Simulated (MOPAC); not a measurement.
# C2H3BClFS (SMILES F/C=C(\Cl)BS): levels of theory compared

Wanted: a comparison of 5 runs (MNDO, PM3, PM6, PM6-D3H4, PM7) of C2H3BClFS. 

Program for the calculation: MOPAC 23.2.5.

10 further runs of the same task are left out: 3 that didn't finish, 7 set aside as unsound or not needed.

**1. The structure to begin with**

The species is C2H3BClFS (9 atoms), meant as a singlet with charge 0. As SMILES, `F/C=C(\Cl)BS`. The coordinates come from a GFN2-xTB relaxation. This is one conformer, not always the lowest.

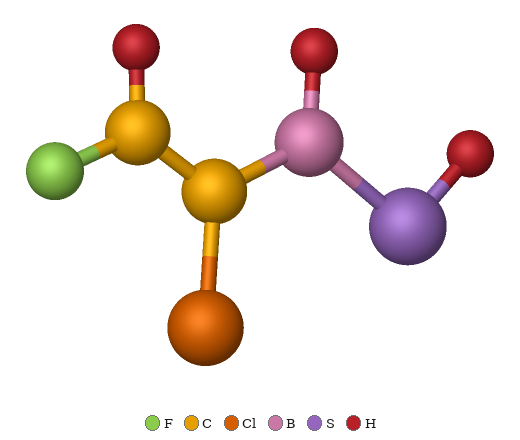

The structure, seen from a chosen angle (fluorine green, carbon amber, chlorine orange, boron pink, sulfur purple, hydrogen red).

**2. Energy and gradient at MNDO (run 1)**

Input file c2h3bclfs.mop:

```
MNDO 1SCF BONDS DISP GRADIENTS AUX(PRECISION=6) THREADS=1
C2H3BClFS

F 1.262460 1 -1.980560 1 -1.671710 1
C 0.940820 1 -1.254360 1 -0.600810 1
C 0.038440 1 -0.268430 1 -0.606440 1
Cl -0.774300 1 0.090620 1 -2.108540 1
B -0.292040 1 0.549530 1 0.665870 1
S -1.464500 1 1.857640 1 0.548540 1
H 1.494950 1 -1.551040 1 0.277700 1
H 0.228530 1 0.295570 1 1.678560 1
H -1.434370 1 2.261040 1 1.816830 1
```

Started as:

```console
mopac c2h3bclfs.mop
```

c2h3bclfs.out:

```text
MOPAC v23.2.5
MNDO CALCULATION RESULTS
[...]
           Empirical Formula: C2 H3 F Cl B S  =     9 atoms
      MOLECULAR POINT GROUP   :   Cs
[...]
     SCF FIELD WAS ACHIEVED
[...]
                              SUM =        -57.08964 KCAL/MOL = FINAL HEAT OF FORMATION
          TOTAL ENERGY            =      -1431.76468 EV
          ELECTRONIC ENERGY       =      -3953.74133 EV
          CORE-CORE REPULSION     =       2521.97665 EV
          COSMO AREA              =        140.49 SQUARE ANGSTROMS
          COSMO VOLUME            =        132.09 CUBIC ANGSTROMS
          GRADIENT NORM           =        124.67465          =       41.55822 PER ATOM
          IONIZATION POTENTIAL    =         10.192082 EV
          HOMO LUMO ENERGIES (EV) =        -10.192 -0.863
          NO. OF FILLED LEVELS    =         17
          MOLECULAR WEIGHT        =        124.3671         POINT GROUP:  Cs
[...]
                             CARTESIAN COORDINATES
   1    F        1.262460000    -1.980560000    -1.671710000
   2    C        0.940820000    -1.254360000    -0.600810000
   3    C        0.038440000    -0.268430000    -0.606440000
   4   Cl       -0.774300000     0.090620000    -2.108540000
   5    B       -0.292040000     0.549530000     0.665870000
   6    S       -1.464500000     1.857640000     0.548540000
   7    H        1.494950000    -1.551040000     0.277700000
   8    H        0.228530000     0.295570000     1.678560000
   9    H       -1.434370000     2.261040000     1.816830000
           Empirical Formula: C2 H3 F Cl B S  =     9 atoms
      MOLECULAR POINT GROUP   :   Cs
[...]
              NET ATOMIC CHARGES AND DIPOLE CONTRIBUTIONS
  ATOM NO.   TYPE          CHARGE      No. of ELECS.   s-Pop       p-Pop
    1          F          -0.175349        7.1753     1.88188     5.29347
    2          C           0.224342        3.7757     1.19775     2.57791
    3          C          -0.107928        4.1079     1.21891     2.88902
    4         Cl          -0.091382        7.0914     1.98156     5.10983
    5          B          -0.092227        3.0922     1.23834     1.85389
    6          S           0.197433        5.8026     1.81993     3.98264
    7          H           0.086372        0.9136     0.91363
    8          H          -0.014810        1.0148     1.01481
    9          H          -0.026452        1.0265     1.02645
 DIPOLE           X         Y         Z       TOTAL
 POINT-CHG.    -0.203     0.982     1.991     2.229
 HYBRID         1.045    -0.806     1.128     1.736
 SUM            0.842     0.176     3.119     3.235
[...]
 * JOB ENDED NORMALLY *
[...]
```

Wall time 0.04 s (1 thread of Arm Neoverse N1, shared host).

**3. Energy and gradient at PM3 (run 2)**

Input file job.mop:

```
DISP BONDS GRADIENTS 1SCF PM3 AUX(PRECISION=6) T=10M THREADS=1
C2H3BClFS gradient

F      1.262460 +1    -1.980560 +1    -1.671710 +1
C      0.940820 +1    -1.254360 +1    -0.600810 +1
C      0.038440 +1    -0.268430 +1    -0.606440 +1
Cl    -0.774300 +1     0.090620 +1    -2.108540 +1
B     -0.292040 +1     0.549530 +1     0.665870 +1
S     -1.464500 +1     1.857640 +1     0.548540 +1
H      1.494950 +1    -1.551040 +1     0.277700 +1
H      0.228530 +1     0.295570 +1     1.678560 +1
H     -1.434370 +1     2.261040 +1     1.816830 +1
```

Started as:

```console
mopac job.mop
```

job.out:

```text
MOPAC v23.2.5
PM3 CALCULATION RESULTS
[...]
           Empirical Formula: C2 H3 F Cl B S  =     9 atoms
      MOLECULAR POINT GROUP   :   Cs
[...]
     SCF FIELD WAS ACHIEVED
[...]
                              SUM =        -40.73712 KCAL/MOL = FINAL HEAT OF FORMATION
          TOTAL ENERGY            =      -1322.07412 EV
          ELECTRONIC ENERGY       =      -3792.40406 EV
          CORE-CORE REPULSION     =       2470.32994 EV
          COSMO AREA              =        140.49 SQUARE ANGSTROMS
          COSMO VOLUME            =        132.09 CUBIC ANGSTROMS
          GRADIENT NORM           =         69.76918          =       23.25639 PER ATOM
          IONIZATION POTENTIAL    =          9.677640 EV
          HOMO LUMO ENERGIES (EV) =         -9.678 -0.885
          NO. OF FILLED LEVELS    =         17
          MOLECULAR WEIGHT        =        124.3671         POINT GROUP:  Cs
[...]
                             CARTESIAN COORDINATES
   1    F        1.262460000    -1.980560000    -1.671710000
   2    C        0.940820000    -1.254360000    -0.600810000
   3    C        0.038440000    -0.268430000    -0.606440000
   4   Cl       -0.774300000     0.090620000    -2.108540000
   5    B       -0.292040000     0.549530000     0.665870000
   6    S       -1.464500000     1.857640000     0.548540000
   7    H        1.494950000    -1.551040000     0.277700000
   8    H        0.228530000     0.295570000     1.678560000
   9    H       -1.434370000     2.261040000     1.816830000
           Empirical Formula: C2 H3 F Cl B S  =     9 atoms
      MOLECULAR POINT GROUP   :   Cs
[...]
              NET ATOMIC CHARGES AND DIPOLE CONTRIBUTIONS
  ATOM NO.   TYPE          CHARGE      No. of ELECS.   s-Pop       p-Pop
    1          F          -0.090924        7.0909     1.76060     5.33033
    2          C           0.100185        3.8998     1.18207     2.71775
    3          C          -0.192479        4.1925     1.20721     2.98527
    4         Cl           0.061981        6.9380     1.98009     4.95793
    5          B          -0.299369        3.2994     0.99814     2.30122
    6          S           0.239688        5.7603     1.84493     3.91538
    7          H           0.114274        0.8857     0.88573
    8          H           0.055077        0.9449     0.94492
    9          H           0.011568        0.9884     0.98843
 DIPOLE           X         Y         Z       TOTAL
 POINT-CHG.    -0.829     1.237     0.745     1.666
 HYBRID         1.126    -0.682     1.716     2.163
 SUM            0.297     0.556     2.461     2.541
[...]
 * JOB ENDED NORMALLY *
[...]
```

It took 0.04 s on 1 thread of Arm Neoverse N1, shared host.

**4. Energy and gradient at PM6 (run 3)**

Input file calc.mop:

```
PM6 1SCF BONDS GRADIENTS DISP AUX(PRECISION=6) THREADS=1
C2H3BClFS, PM6

F      1.262460 1    -1.980560 1    -1.671710 1
C      0.940820 1    -1.254360 1    -0.600810 1
C      0.038440 1    -0.268430 1    -0.606440 1
Cl    -0.774300 1     0.090620 1    -2.108540 1
B     -0.292040 1     0.549530 1     0.665870 1
S     -1.464500 1     1.857640 1     0.548540 1
H      1.494950 1    -1.551040 1     0.277700 1
H      0.228530 1     0.295570 1     1.678560 1
H     -1.434370 1     2.261040 1     1.816830 1
```

Started as:

```console
mopac calc.mop
```

calc.out:

```text
MOPAC v23.2.5
PM6 CALCULATION RESULTS
[...]
           Empirical Formula: C2 H3 F Cl B S  =     9 atoms
      MOLECULAR POINT GROUP   :   Cs
[...]
     SCF FIELD WAS ACHIEVED
[...]
                              SUM =        -48.41396 KCAL/MOL = FINAL HEAT OF FORMATION
          TOTAL ENERGY            =      -1241.02934 EV
          ELECTRONIC ENERGY       =      -3691.06924 EV
          CORE-CORE REPULSION     =       2450.03990 EV
          COSMO AREA              =        140.49 SQUARE ANGSTROMS
          COSMO VOLUME            =        132.09 CUBIC ANGSTROMS
          GRADIENT NORM           =         43.39114          =       14.46371 PER ATOM
          IONIZATION POTENTIAL    =          9.778195 EV
          HOMO LUMO ENERGIES (EV) =         -9.778 -1.101
          NO. OF FILLED LEVELS    =         17
          MOLECULAR WEIGHT        =        124.3671         POINT GROUP:  Cs
[...]
              NET ATOMIC CHARGES AND DIPOLE CONTRIBUTIONS
  ATOM NO.   TYPE          CHARGE      No. of ELECS.   s-Pop       p-Pop       d-Pop
    1          F          -0.122937        7.1229     1.96929     5.15365
    2          C           0.049129        3.9509     1.14441     2.80646
    3          C          -0.156558        4.1566     1.15155     3.00501
    4         Cl          -0.073767        7.0738     1.98912     5.07815     0.00650
    5          B           0.083502        2.9165     1.07734     1.83915
    6          S          -0.189224        6.1892     1.90494     4.14815     0.13613
    7          H           0.159689        0.8403     0.84031
    8          H           0.072633        0.9274     0.92737
    9          H           0.177533        0.8225     0.82247
 DIPOLE           X         Y         Z       TOTAL
 POINT-CHG.     0.939     0.417     4.165     4.290
 HYBRID        -0.229    -0.114    -1.097     1.127
 SUM            0.710     0.303     3.068     3.163
[...]
 * JOB ENDED NORMALLY *
[...]
```

Run time: 0.04 s. Hardware: 1 thread of Arm Neoverse N1, shared host.

Run 4 isn't shown in full; the table further down has it.

**5. Energy and gradient at PM7 (run 5)**

Input file job.mop:

```
PM7 1SCF DISP GRADIENTS BONDS AUX(PRECISION=9) THREADS=1
C2H3BClFS, PM7

F 1.262460 1 -1.980560 1 -1.671710 1
C 0.940820 1 -1.254360 1 -0.600810 1
C 0.038440 1 -0.268430 1 -0.606440 1
Cl -0.774300 1 0.090620 1 -2.108540 1
B -0.292040 1 0.549530 1 0.665870 1
S -1.464500 1 1.857640 1 0.548540 1
H 1.494950 1 -1.551040 1 0.277700 1
H 0.228530 1 0.295570 1 1.678560 1
H -1.434370 1 2.261040 1 1.816830 1
```

Started as:

```console
mopac job.mop
```

job.out:

```text
MOPAC v23.2.5
PM7 CALCULATION RESULTS
[...]
           Empirical Formula: C2 H3 F Cl B S  =     9 atoms
      MOLECULAR POINT GROUP   :   Cs
[...]
     SCF FIELD WAS ACHIEVED
[...]
                              SUM =        -45.78950 KCAL/MOL = FINAL HEAT OF FORMATION
          TOTAL ENERGY            =      -1251.92408 EV
          ELECTRONIC ENERGY       =      -3677.14446 EV
          CORE-CORE REPULSION     =       2425.22038 EV
          COSMO AREA              =        140.49 SQUARE ANGSTROMS
          COSMO VOLUME            =        132.09 CUBIC ANGSTROMS
          GRADIENT NORM           =         46.77361          =       15.59120 PER ATOM
          IONIZATION POTENTIAL    =          9.796642 EV
          HOMO LUMO ENERGIES (EV) =         -9.797 -1.930
          NO. OF FILLED LEVELS    =         17
          MOLECULAR WEIGHT        =        124.3671         POINT GROUP:  Cs
[...]
              NET ATOMIC CHARGES AND DIPOLE CONTRIBUTIONS
  ATOM NO.   TYPE          CHARGE      No. of ELECS.   s-Pop       p-Pop       d-Pop
    1          F          -0.148431        7.1484     1.96705     5.18138
    2          C           0.082670        3.9173     1.13749     2.77984
    3          C          -0.176483        4.1765     1.14349     3.03299
    4         Cl          -0.073292        7.0733     1.98181     5.08510     0.00638
    5          B           0.029057        2.9709     0.69577     2.27517
    6          S          -0.091206        6.0912     1.86932     4.09138     0.13051
    7          H           0.164587        0.8354     0.83541
    8          H           0.067116        0.9329     0.93288
    9          H           0.145982        0.8540     0.85402
 DIPOLE           X         Y         Z       TOTAL
 POINT-CHG.     0.564     0.827     4.097     4.217
 HYBRID         0.198    -0.351    -0.397     0.565
 SUM            0.762     0.476     3.700     3.808
[...]
 * JOB ENDED NORMALLY *
[...]
```

It took 0.04 s on 1 thread of Arm Neoverse N1, shared host.

**6. Overview of the runs**

```csv
run,level,heat of formation (kcal/mol),dipole moment (D),HOMO energy (eV),LUMO energy (eV),wall time
1,MNDO,-57.09,3.24,-10.19,-0.86,0.04 s
2,PM3,-40.74,2.54,-9.68,-0.89,0.04 s
3,PM6,-48.41,3.16,-9.78,-1.10,0.04 s
4,PM6-D3H4,-48.88,3.16,-9.78,-1.10,0.06 s
5,PM7,-45.79,3.81,-9.80,-1.93,0.04 s
```

**7. Outcome**

| quantity | value |
| --- | --- |
| run 5: total energy | -46.00736 Eh |
| run 5: dipole moment | 3.81 D |
| run 5: HOMO energy | -9.80 eV |
| run 5: LUMO energy | -1.93 eV |
| run 5: HOMO–LUMO gap | 7.87 eV |
| run 5: dispersion energy | -3.06 kJ/mol |
| run 5: heat of formation at this unrelaxed shape | -45.8 kcal/mol |
| run 5: largest force on an atom | 1.101 eV/Å |

The dipole moment (its size) runs from 2.54 D (PM3) to 3.81 D (PM7). The HOMO–LUMO gap runs from 7.87 eV (PM7) to 9.33 eV (MNDO). Force-field and semi-empirical energies have zeros of their own, so their totals don't compare. All runs together took 0.22 s, the longest 0.06 s.
